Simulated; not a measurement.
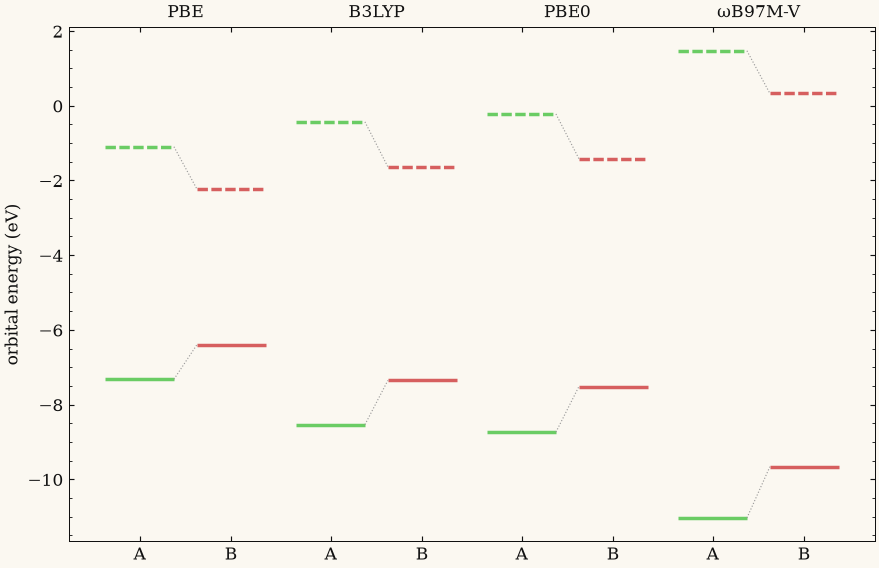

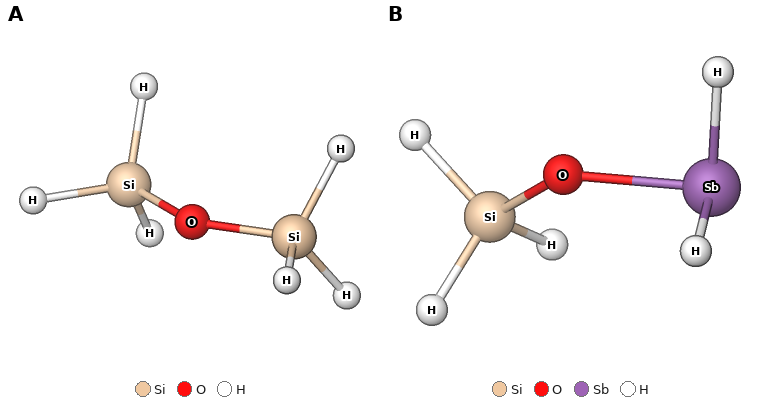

One change: A, Si₂H₆O (SMILES [SiH3]O[SiH3]), becomes B, SiSbH₅O (SMILES [SiH3][O][SbH2]). SiH₃ on O is replaced by SbH₂. HOMO (solid) and LUMO (dashed) computed in def2-TZVPP at PBE0-D4/def2-TZVP geometries, both minima by their frequencies, gas phase. Empty levels above zero depend strongly on the basis.

### What does the change do to HOMO and LUMO?

PBE: the HOMO rises by 0.92 eV, the LUMO falls by 1.13 eV, and the separation goes from 6.22 to 4.17 eV. B3LYP: the HOMO rises by 1.18 eV, the LUMO falls by 1.20 eV, and the separation goes from 8.11 to 5.72 eV. PBE0: the HOMO rises by 1.22 eV, the LUMO falls by 1.20 eV, and the separation goes from 8.52 to 6.10 eV. ωB97M-V: the HOMO rises by 1.37 eV, the LUMO falls by 1.14 eV, and the separation goes from 12.51 to 9.99 eV.

### Do the functionals agree on the effect?

They agree on the direction for both levels; the HOMO shift lies between 0.92 and 1.37 eV and the LUMO shift between −1.20 and −1.13 eV, while the separations themselves differ by up to 6.3 eV between functionals.

Known limits of this run: core potentials past krypton; spin-orbit coupling is left out, and with Sb it can shift these values.
